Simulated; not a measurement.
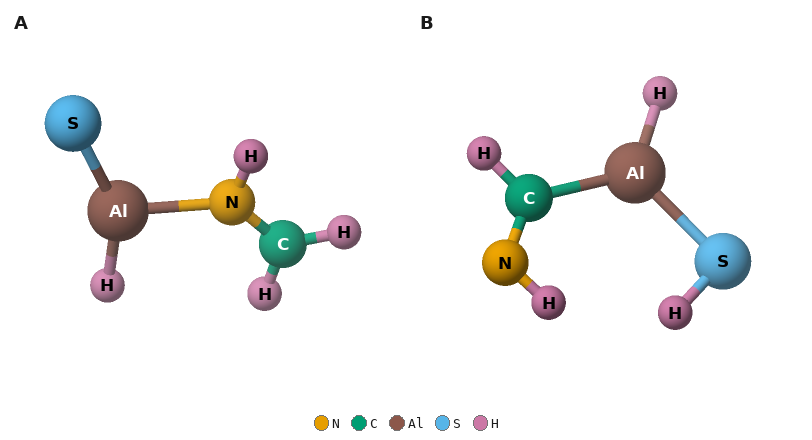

2 stationary structures of one formula. Geometries: PBE0-D4/def2-TZVP. Electronic energies: RHF-CCSD(T) (frozen core)/def2-TZVPP, without zero-point energy. No frequency run is at hand to confirm each as a minimum. Each is one conformer, not always the lowest.

> Rank them by energy, lowest first.

A is lowest (Cs); B lies 0.417 eV above it.

Give E(B) − E(A) in eV at these levels too: ωB97M-V/def2-TZVPP; r2SCAN-D4/def2-TZVPP; RHF-CCSD(T) (frozen core)/def2-TZVPP; PBE-D4/def2-TZVPP; PBE0-D4/def2-TZVP; PBE0-D4/def2-TZVPP; B3LYP-D4/def2-TZVPP.

```csv
level,E(B) − E(A) (eV)
ωB97M-V/def2-TZVPP,+0.405
r2SCAN-D4/def2-TZVPP,+0.519
RHF-CCSD(T) (frozen core)/def2-TZVPP,+0.417
PBE-D4/def2-TZVPP,+0.459
PBE0-D4/def2-TZVP,+0.459
PBE0-D4/def2-TZVPP,+0.448
B3LYP-D4/def2-TZVPP,+0.459
```

Time and hardware: 14 timed runs behind this (inputs of 8 atoms) took 2.6 to 68 s of wall time each (median 6.8 s), on 2 threads of Arm Neoverse V2. The hosts were shared, and the program was a development build.
